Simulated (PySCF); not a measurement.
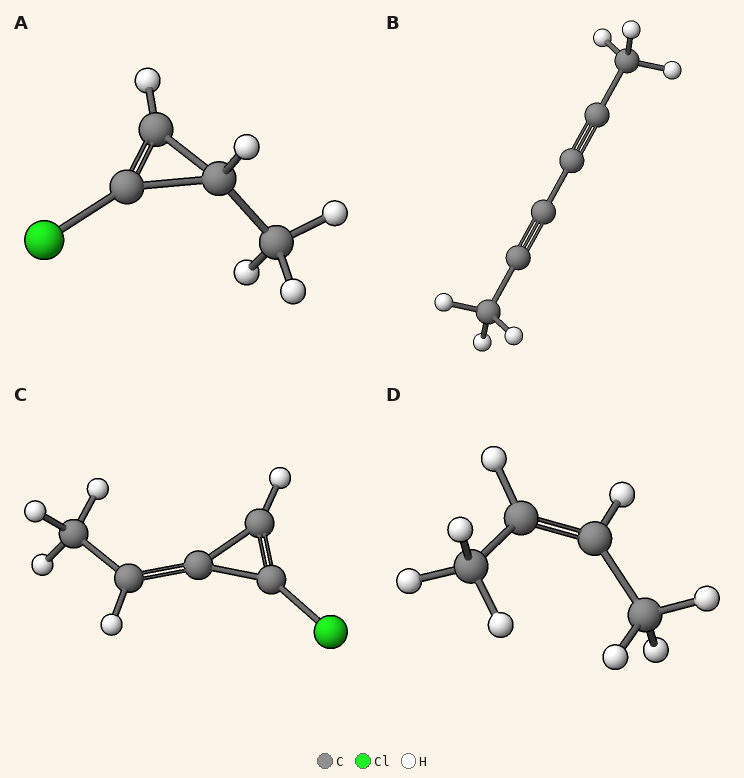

Simulated data, not a measurement (program: PySCF).

> Which panel belongs to which SMILES?
(1) CC#CC#CC
(2) C/C=C1C=C\1Cl
(3) C/C=C\C
(4) C[C@H]1C=C1Cl

A is (4), B is (1), C is (2), D is (3).

Run times: 4 timed runs behind this (inputs of 10 to 12 atoms) took 7.1 to 32 s of wall time each, on one thread (processor not recorded).
